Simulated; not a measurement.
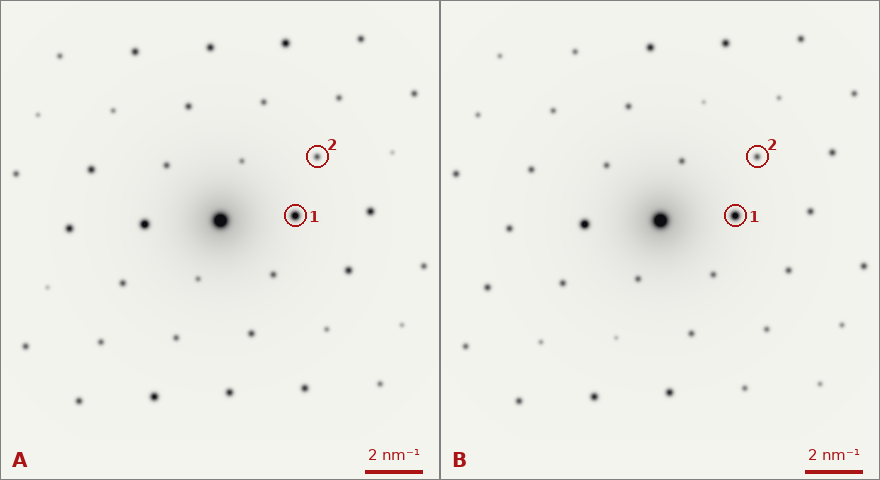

Kinematic electron diffraction patterns (300 kV, B = 0.5 Å², same scale) along [011] of the run's own cell, for the start and the end of one relaxation of RbPb2F5 with DFT, PAW plane waves, r2scan. k mesh 4×4×3. The start is a generated model structure, and the relaxation ends in the nearest stationary point of its symmetry, not necessarily the ground state. Spot 1 is 0 -1 1 and spot 2 is 1 -1 1 in both.

Start structure:

```
F Pb Rb
1.0
     4.45303    2.62919    0.00000
     4.49434   -2.62919    0.00000
     0.11976   -0.03858   -6.86074
F Pb Rb
5 2 1
Cartesian
  2.8780 0.0133 -1.3721
  6.7743 -0.8912 -3.2589
  6.0669 -0.0634 -5.6601
  1.8602 -0.8935 -3.6568
  4.3137 -0.0467 -3.6362
  5.8842 0.2140 -4.0273
  2.8240 0.2461 -2.9981
  0.0000 0.0000 0.0000
```

Question: Which pattern belongs to the start structure, and which to the relaxed one?

Answer: B is the start: its cell gives d(1) = 3.767 Å, d(2) = 2.450 Å and an angle of 29.8°. The spot positions hardly differ, so the intensities decide: those computed from the start structure match B, and A is the relaxed structure.

Question: Name reflections whose intensity changes strongly on relaxation.

Answer: 1 -2 2 goes from 14 to 0.29 % of the strongest spot; 0 2 -2 goes from 13 to 36 % of the strongest spot; 1 2 -2 goes from 9.5 to 26 % of the strongest spot.

Question: What did the relaxation do to the structure and the energy?

Answer: The cell was held fixed; with the mean shift removed, the atoms moved by up to 1.44 Å relative to the cell (F most); the space group stayed P1 (No. 1); the free energy fell by 5600 meV an atom.

The run behind this (8 atoms in its input) needed 7.6 min (wall time) on 2 threads of Arm Neoverse V2, with a peak memory of 0.85 GiB. Launch command: `dft run input.yaml --threads 2 --pin off --max-ram 2560MiB --backend cpu --events-out ev --progress --plain --runs-dir out`. The host was shared, so the time is rough. The program was a development build.
